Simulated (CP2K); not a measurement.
# IPEA1-xTB run of C2H4BF3O (SMILES BOCC(F)(F)F)

What is the vertical ionisation energy of C2H4BF3O at IPEA1-xTB? 

The results are computed with CP2K 2026.2.

3 further runs of the same task are left out: 1 that didn't finish, 2 set aside as unsound or not needed.

## Step 1: The structure to begin with

The species is C2H4BF3O (11 atoms), meant as a singlet with charge 0. As SMILES, `BOCC(F)(F)F`. Geometry: a rough force-field guess. This is one conformer, not always the lowest.

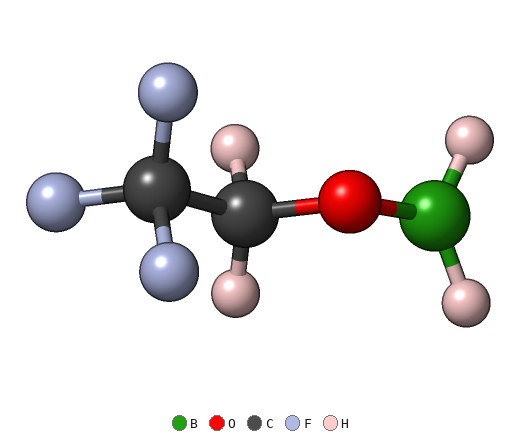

The structure, seen from a chosen angle (boron green, oxygen red, carbon dark grey, fluorine light blue, hydrogen pink).

## Step 2: A single-point energy at IPEA1-xTB

File molecule.xyz:

```xyz
11

B     -0.046700    -1.445700     1.574100
O     -0.326500    -0.071500     0.977300
C      0.102200    -0.074400    -0.369400
C     -0.020800     1.309500    -0.976700
F      0.600800     2.251200    -0.275400
F     -1.444300     1.619400    -0.956600
F      0.378200     1.302800    -2.278200
H     -0.896600    -2.211600     1.485800
H      0.921100    -1.618000     2.167000
H     -0.420400    -0.823400    -0.944300
H      1.218400    -0.295100    -0.383000
```

File gas.inp:

```
&FORCE_EVAL
   METHOD QUICKSTEP
   &DFT
      CHARGE 0
      MULTIPLICITY 1
      # Quickstep
      &QS
         METHOD XTB
         EPS_DEFAULT 1.0E-10
         &XTB
            GFN_TYPE TBLITE
            &TBLITE
               METHOD IPEA1
            &END
            CHECK_ATOMIC_CHARGES F
         &END
      &END
      # isolated system
      &POISSON
         PERIODIC NONE
         POISSON_SOLVER ANALYTIC
      &END
      &SCF
         SCF_GUESS ATOMIC
         EPS_SCF 1.0E-07
         MAX_SCF 150
         ADDED_MOS 2
         &DIAGONALIZATION
            ALGORITHM STANDARD
         &END
         &MIXING
            METHOD DIRECT_P_MIXING
            ALPHA 0.4
         &END
         &SMEAR ON
            METHOD FERMI_DIRAC
            ELECTRONIC_TEMPERATURE [K] 300
         &END
      &END
      &PRINT
         &MOMENTS
            PERIODIC F
            REFERENCE COM
            MAX_MOMENT 1
         &END
         &MO ON
            ENERGIES T
            OCCUPATION_NUMBERS T
            NDIGITS 6
            &EACH
               QS_SCF 0
            &END
            ADD_LAST NUMERIC
         &END
         &HIRSHFELD OFF
         &END
      &END
   &END
   # atoms, cell and kinds
   &SUBSYS
      # box in angstrom
      &CELL
         ABC [angstrom] 12.7 14.5 14.4
         PERIODIC NONE
      &END
      &TOPOLOGY
         COORD_FILE_NAME molecule.xyz
         COORD_FILE_FORMAT XYZ
         &CENTER_COORDINATES
         &END
      &END
   &END
&END

&GLOBAL
   PROJECT gas
   RUN_TYPE ENERGY
   PRINT_LEVEL MEDIUM
&END
```

Started as:

```console
$ OMP_NUM_THREADS=1 cp2k.psmp -i gas.inp -o gas.out
```

Output:

```text
CP2K| version string:                                       CP2K version 2026.2
[...]
 GLOBAL| Method name                                                        CP2K
[...]
 GLOBAL| Run type                                                         ENERGY
[...]
                             - Atoms:                                         11
[...]
                             - Spherical basis functions:                     43
[...]
 Number of electrons:                                                         42
[...]
  *** SCF run converged in    20 steps ***
[...]
  Fermi energy:                                                -0.34698571836392
[...]
 TB_DIPOLE| Moment [Debye]          1.40902115      -2.60126704      -0.12440671
 TB_DIPOLE| Derivative [a.u.]       0.00000000       0.00000000       0.00000000
[...]
 ENERGY| Total FORCE_EVAL ( QS ) energy [hartree]            -29.638455911279131
[...]
```

Run time: 0.44 s. Hardware: 1 thread of Arm Neoverse N1, shared host; peak memory 0.14 GiB.

## Step 3: The doublet cation at the same level

molecule.xyz is that of step 2.

File job.inp:

```
&global
    project job
    run_type ENERGY
    print_level MEDIUM
&end global

&force_eval
    method Quickstep
    &dft
        charge 1
        multiplicity 2
        lsd T
        &qs
            method XTB
            eps_default 1.0E-10
            &xtb
                gfn_type TBLITE
                &tblite
                    method IPEA1
                &end tblite
                check_atomic_charges F
            &end xtb
        &end qs
        &poisson
            periodic NONE
            poisson_solver ANALYTIC
        &end poisson
        &scf
            scf_guess ATOMIC
            eps_scf 1.0E-07
            max_scf 150
            added_mos 2
            &diagonalization
                algorithm STANDARD
            &end diagonalization
            &mixing
                method DIRECT_P_MIXING
                alpha 0.4
            &end mixing
        &end scf
        &print
            &moments
                periodic F
                reference COM
                max_moment 1
            &end moments
            &mo ON
                energies T
                occupation_numbers T
                ndigits 6
                &each
                    qs_scf 0
                &end each
                add_last NUMERIC
            &end mo
            &hirshfeld OFF
            &end hirshfeld
        &end print
    &end dft
    &subsys
        &cell
            abc 12.7 14.5 14.4
            periodic NONE
        &end cell
        &topology
            coord_file_name molecule.xyz
            coord_file_format XYZ
            &center_coordinates
            &end center_coordinates
        &end topology
    &end subsys
&end force_eval
```

Started as:

```console
$ OMP_NUM_THREADS=1 cp2k.psmp -i job.inp > job.out 2>&1
```

Output:

```text
CP2K| version string:                                       CP2K version 2026.2
[...]
 GLOBAL| Method name                                                        CP2K
[...]
 GLOBAL| Run type                                                         ENERGY
[...]
                             - Atoms:                                         11
[...]
                             - Spherical basis functions:                     43
[...]
 Number of electrons:                                                         21
[...]
  *** SCF run converged in    26 steps ***
[...]
  Fermi energy:                                                -0.68548340717804
[...]
 TB_DIPOLE| Moment [Debye]          1.96679448      -9.10114666       4.41406664
 TB_DIPOLE| Derivative [a.u.]       0.00000000       0.00000000       0.00000000
[...]
 ENERGY| Total FORCE_EVAL ( QS ) energy [hartree]            -29.057756347579151
[...]
```

It took 0.51 s on 1 thread of Arm Neoverse N1, shared host; peak memory 0.14 GiB.

## Step 4: What came out

Level: IPEA1-xTB.

| quantity | value |
| --- | --- |
| singlet C2H4BF3O: total energy | -29.63846 Eh |
| singlet C2H4BF3O: dipole moment (from atomic charges alone) | 2.96 D |
| singlet C2H4BF3O: HOMO energy | -12.96 eV |
| singlet C2H4BF3O: LUMO energy | -8.56 eV |
| singlet C2H4BF3O: HOMO–LUMO gap | 4.40 eV |
| doublet cation: total energy | -29.05776 Eh |
| doublet cation: HOMO energy (highest over α and β) | -18.79 eV |
| doublet cation: LUMO energy (lowest over α and β) | -18.52 eV |
| vertical ionisation energy (to the doublet cation) | 15.802 eV |

What this shows: The vertical ionisation energy comes to 15.80 eV (364 kcal/mol). No empirical shift is applied, and without it xTB methods put this difference several eV too high. The dipole (singlet C2H4BF3O) comes from point charges on the atoms alone, without atomic dipoles, so it is partial.
